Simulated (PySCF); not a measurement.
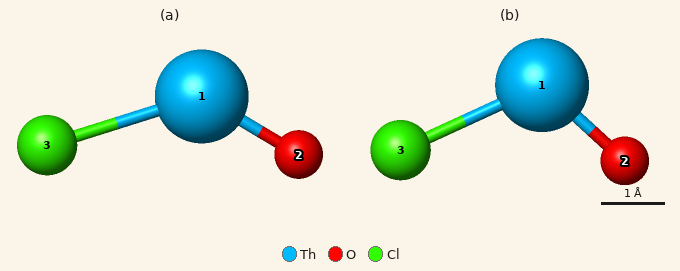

The structure of ThOCl (charge +1) before (left) and after (right) a relaxation, at one scale.

The picture is a ball-and-stick view, seen face on.

Method: PySCF, RKS PBE0, Th Stuttgart RSC 1997 with ECP60, O def2-SVP, Cl def2-SVP; non-relativistic Hamiltonian with scalar-relativistic core potentials; density fitting. Settings: symmetry kept (Cs).

Question: Summarise the run.

Answer: The largest move after the best rigid fit is that of O2, 0.25 Å. By element the largest moves are O 0.25 Å, Cl 0.23 Å, Th 0.18 Å. Near-neighbour distances that change, for instance: Th1–Cl3 2.628 → 2.525 Å, Th1–O2 1.825 → 1.808 Å. Bond angles that change, for instance: O2–Th1–Cl3 131.8° → 113.0°. The energy falls by 0.130 eV in 7 geometry steps. Largest force component: 1 eV/Å at the start, 0.0041 eV/Å at the end.

Timing: the PySCF run behind this (3 atoms in its input) took 38 s of wall time on 2 threads of Arm Neoverse V1. The host was shared with other jobs, which can slow a run.
